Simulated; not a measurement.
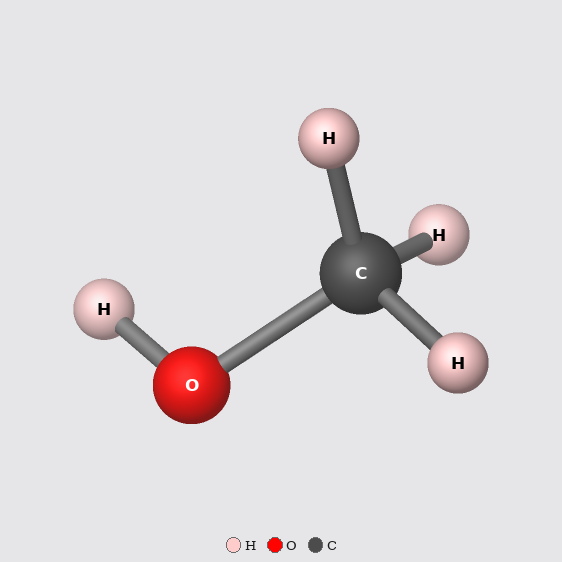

Rendered structure (ball-and-stick style).

The computed structure is the end point of a PBE0-D4/def2-TZVP optimisation.

Give the formula.

Answer. CH4O, 6 atoms: 1 carbon, 4 hydrogen and 1 oxygen.

What is the point group of this geometry?

Answer. Cs.

Count the bonded pairs by element.

Answer. 3 C–H, 1 O–H, 1 C–O. Sticks follow a distance rule.

How many sets of symmetry-equivalent atoms are there?

Answer. 5: 1 H, 1 O, 1 C, 2 H, 1 H.

More results for the same structure follow; atom numbers are the same in all pictures, views and colours differ.

Geometry

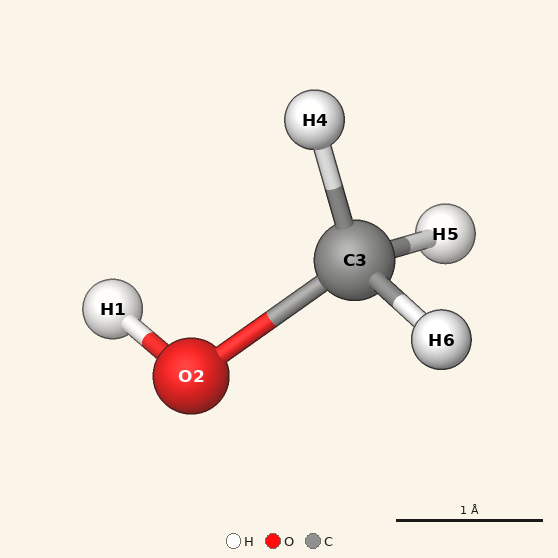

Atoms carry their numbers in the input.

Give the bond lengths.

```csv
bond,length (Å)
H1–O2,0.959
O2–C3,1.409
C3–H4,1.097
C3–H5,1.097
C3–H6,1.090
```

Charges

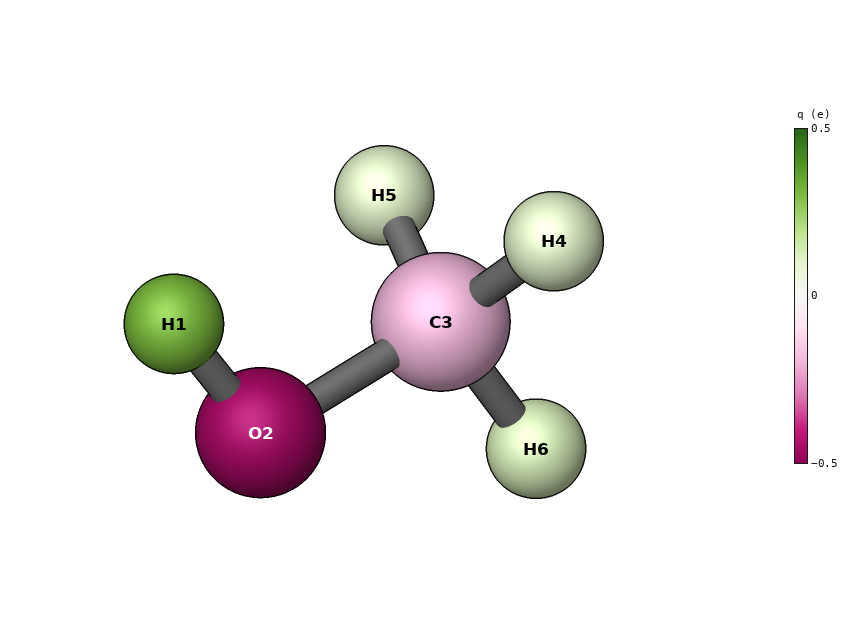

Atoms are coloured by their Mulliken charges. Method: RKS PBE0-D4/def2-TZVP.

Which atom carries the highest charge (most positive or least negative)?

Answer. H1 (0.31 e).

And the lowest?

Answer. O2 (−0.46 e).

Give the Mulliken charges atom by atom.

| atom | value (e) |
| --- | --- |
| H1 | 0.31 |
| O2 | −0.46 |
| C3 | −0.19 |
| H4 | 0.11 |
| H5 | 0.11 |
| H6 | 0.13 |

Dipole moment

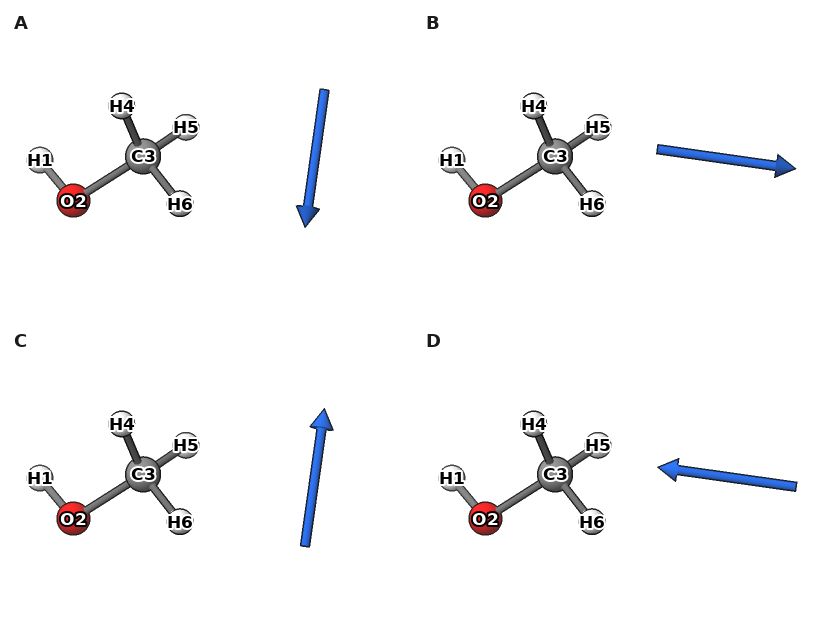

The same molecule four times, each with an arrow. Level of theory: RKS PBE0-D4/def2-TZVP.

Which arrow points along the dipole moment, from the negative to the positive end?

Answer. C. The dipole moment is 1.67 D; it points from the side of O2, H6 to the side of H4, H5 (the outermost atoms at the two ends).

Electronic properties

Properties computed with RKS PBE0-D4/def2-TZVPP.

What does the calculation give?

- HOMO energy (Kohn–Sham orbital): −7.89 eV
- LUMO energy (Kohn–Sham orbital): 1.10 eV
- HOMO–LUMO gap: 8.99 eV

Mulliken values depend strongly on the basis set and can even reverse the polarity of a bond.

Wall times with 6 atoms in the input: PBE0-D4/def2-TZVPP, 0.25 s; PBE0-D4/def2-TZVP relaxation, 1.4 s; PBE0-D4/def2-TZVP vibrational analysis, 5.5 s. They ran on 4 threads of Intel Xeon 6975P-C. Launch command: `dft run in.yaml --threads 4 --pin off --events-out ev --progress --plain --max-ram 9574MiB`. Each time covers all that its run computed. The hosts were shared, so the times are rough. The program was a development build.
